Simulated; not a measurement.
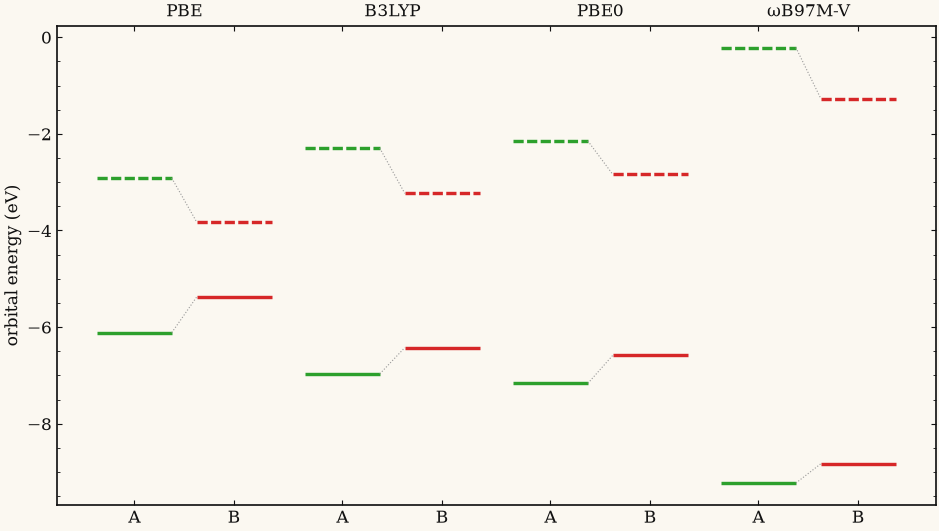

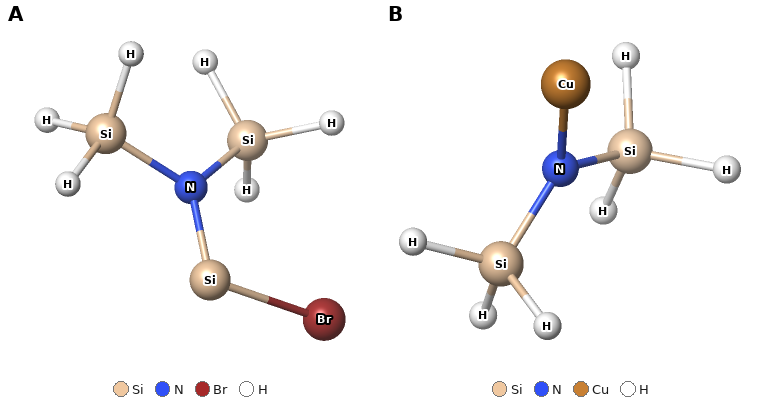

One change: A, Si₃NH₆Br (SMILES [SiH3]N([SiH3])[Si]Br), becomes B, CuSi₂NH₆ (SMILES [SiH3][N]([SiH3])[Cu]). SiBr (bound through Si) on N is replaced by Cu. HOMO (solid) and LUMO (dashed) computed in def2-TZVPP at PBE0-D4/def2-TZVP geometries, both minima by their frequencies, gas phase.

What does the change do to HOMO and LUMO?

Answer. PBE: the HOMO rises by 0.74 eV, the LUMO falls by 0.91 eV, and the separation goes from 3.20 to 1.55 eV. B3LYP: the HOMO rises by 0.54 eV, the LUMO falls by 0.94 eV, and the separation goes from 4.67 to 3.19 eV. PBE0: the HOMO rises by 0.58 eV, the LUMO falls by 0.69 eV, and the separation goes from 5.02 to 3.74 eV. ωB97M-V: the HOMO rises by 0.40 eV, the LUMO falls by 1.06 eV, and the separation goes from 9.01 to 7.55 eV.

Do the functionals agree on the effect?

Answer. They agree on the direction for both levels; the HOMO shift lies between 0.40 and 0.74 eV and the LUMO shift between −1.06 and −0.69 eV, while the separations themselves differ by up to 6.0 eV between functionals.

Caveats: one conformer of each flexible molecule.
